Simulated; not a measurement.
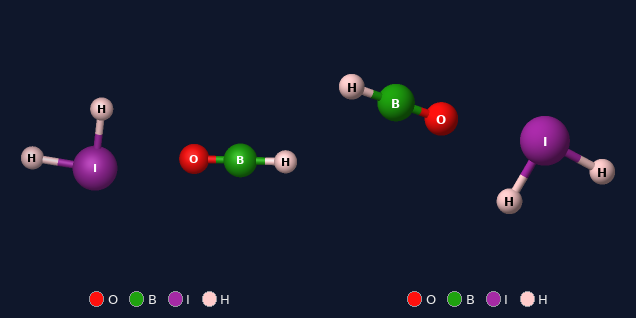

Simulated data, not a measurement (program: the program).

Both panels show the same species.

State: charge +1, singlet.

What does the picture show?

The species is BH₃IO⁺. Judged by distances it falls into 2 fragments: BHO, H2I. All atoms lie on one plane. Coordination: 1 B linear; 1 I bent.

The run behind this (6 atoms in its input) took 27 s (wall time) on 2 threads of Arm Neoverse V1. The host was shared with other jobs. The program was a development build.
